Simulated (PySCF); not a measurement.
**N2 (nitrogen) at CCSDTQ/STO-3G**

Aim: the energy change on altering one bond length of N2 (nitrogen) at CCSDTQ/STO-3G, from 2 runs. Input form: a Python script.

The results are computed with PySCF 2.14.0.

### Step 1. The system as given

The species is N2 (2 atoms), meant as a singlet with charge 0. SMILES: `N#N`. The coordinates come from a PBE0-D4/def2-TZVP relaxation.

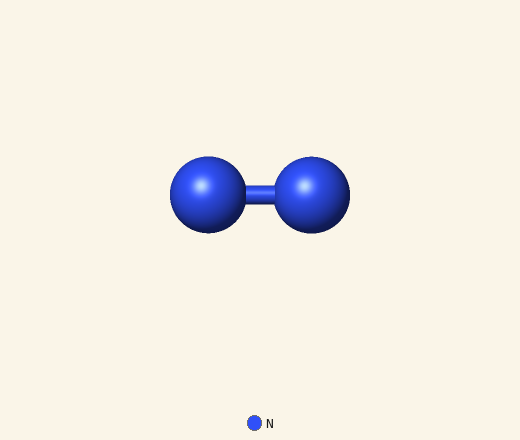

The structure, seen from a chosen angle (nitrogen blue).

### Step 2. The energy at CCSDTQ/STO-3G

File start.xyz:

```xyz
2

N      0.465500    -0.150300     0.239800
N     -0.465500     0.150300    -0.239800
```

File calc.py:

```python
from pyscf import gto, cc

mol = gto.Mole()
mol.atom = 'start.xyz'
mol.basis = 'sto-3g'
mol.charge = 0
mol.max_memory = 1860
mol.verbose = 3
mol.build()

calc0 = mol.RHF()
calc0.conv_tol = 1e-10
calc0.kernel()
if not calc0.converged:
    calc0 = calc0.newton().run(calc0.mo_coeff, calc0.mo_occ)

mycc = cc.CCSDTQ(calc0, frozen=2)
mycc.kernel()
e_final = mycc.e_tot
print('E(%s) = %.9f' % ('CCSDTQ', e_final))
```

The run is started by

```
$ OMP_NUM_THREADS=1 python calc.py
```

Log:

```text
converged SCF energy = -107.493380274885
_make_eris_incore_RCCSDTQ

WARN: A large `blksize` is being used, which may cause large memory consumption
      for storing contraction intermediates. If memory is sufficient, consider using
      `pyscf.cc.rccsdtq_highm.RCCSDTQ` instead.

RCCSDTQ converged
E(RCCSDTQ) = -107.6475650631363   E_corr = -0.1541847882509175
E_corr(same-spin) = -0.028742373951943
E_corr(oppo-spin) = -0.125442414298974
E(CCSDTQ) = -107.647565063
```

It took 1.7 s on 1 thread of Arm Neoverse V1, shared host; peak memory 0.12 GiB.

### Step 3. The distorted shape

File input.xyz:

```xyz
2

N      0.651726    -0.210428     0.335733
N     -0.465500     0.150300    -0.239800
```

File job.py:

```python
from pyscf import gto, cc

mol = gto.M(
    atom='input.xyz',
    basis='sto-3g',
    charge=0,
    verbose=3,
    max_memory=1860,
)

mf = mol.RHF()
mf.conv_tol = 1e-10
mf.kernel()
if not mf.converged:
    mf = mf.newton().run(mf.mo_coeff, mf.mo_occ)

mycc = cc.CCSDTQ(mf, frozen=2)
mycc.kernel()
e_tot = mycc.e_tot
print('E = %.10f Eh' % e_tot)
```

The run is started by

```
$ OMP_NUM_THREADS=1 python job.py
```

Log:

```text
converged SCF energy = -107.4287275449
_make_eris_incore_RCCSDTQ

WARN: A large `blksize` is being used, which may cause large memory consumption
      for storing contraction intermediates. If memory is sufficient, consider using
      `pyscf.cc.rccsdtq_highm.RCCSDTQ` instead.

RCCSDTQ converged
E(RCCSDTQ) = -107.6565913986877   E_corr = -0.2278638537875424
E_corr(same-spin) = -0.0346211729634093
E_corr(oppo-spin) = -0.193242680824133
E = -107.6565913987 Eh
```

It took 1.9 s on 1 thread of Arm Neoverse V1, shared host; peak memory 0.12 GiB.

### Step 4. What came out

At CCSDTQ/STO-3G, 2 core orbitals frozen:

| quantity | value |
| --- | --- |
| first shape: total energy | -107.64757 Eh |
| first shape: dipole moment (Hartree–Fock density) | 0.00 D |
| first shape: HOMO energy (Hartree–Fock orbitals) | -14.74 eV |
| first shape: LUMO energy (Hartree–Fock orbitals) | 7.75 eV |
| first shape: HOMO–LUMO gap (Hartree–Fock orbitals) | 22.49 eV |
| first shape: correlation energy (2 core orbitals frozen) | -154.2 mEh |
| first shape: T1 diagnostic | 0.003 |
| distorted shape: total energy | -107.65659 Eh |
| distorted shape: dipole moment (Hartree–Fock density) | 0.00 D |
| distorted shape: HOMO energy (Hartree–Fock orbitals) | -12.21 eV |
| distorted shape: LUMO energy (Hartree–Fock orbitals) | 5.48 eV |
| distorted shape: HOMO–LUMO gap (Hartree–Fock orbitals) | 17.69 eV |
| distorted shape: correlation energy (2 core orbitals frozen) | -227.9 mEh |
| distorted shape: T1 diagnostic | 0.005 |
| energy change with the N1–N2 bond stretched from 1.090 to 1.308 Å | -0.246 eV |

With the N1–N2 bond stretched from 1.090 to 1.308 Å the energy falls by 0.25 eV (5.7 kcal/mol). The first shape isn't relaxed at this level, so the change isn't measured from a minimum. The minimal basis adds a large error of its own.
